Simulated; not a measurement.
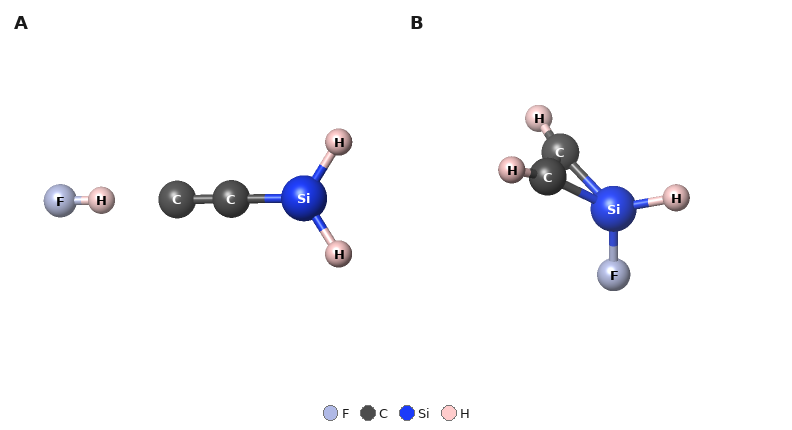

2 stationary structures of one formula. Geometries: PBE0-D4/def2-TZVP. Electronic energies: RHF-CCSD(T) (frozen core)/def2-TZVPP, without zero-point energy. No frequency run is at hand to confirm each as a minimum. Each is one conformer, not always the lowest.

Which is lowest in energy, and by how much?

B is lowest (Cs); A lies 4.250 eV above it.

Give E(B) − E(A) in eV at these levels too: r2SCAN-D4/def2-TZVPP; B3LYP-D4/def2-TZVPP; RHF-CCSD(T) (frozen core)/def2-TZVPP; PBE-D4/def2-TZVPP; ωB97M-V/def2-TZVPP; PBE0-D4/def2-TZVPP; PBE0-D4/def2-TZVP.

```tsv
level	E(B) − E(A) (eV)
r2SCAN-D4/def2-TZVPP	−4.463
B3LYP-D4/def2-TZVPP	−4.121
RHF-CCSD(T) (frozen core)/def2-TZVPP	−4.250
PBE-D4/def2-TZVPP	−4.239
ωB97M-V/def2-TZVPP	−4.390
PBE0-D4/def2-TZVPP	−4.489
PBE0-D4/def2-TZVP	−4.515
```

Cost: 14 timed runs behind this (inputs of 7 atoms) took 1.6 to 45 s of wall time each (median 3 s), on 2 threads of Arm Neoverse V1 or Arm Neoverse V2. The hosts were shared, and the program was a development build.
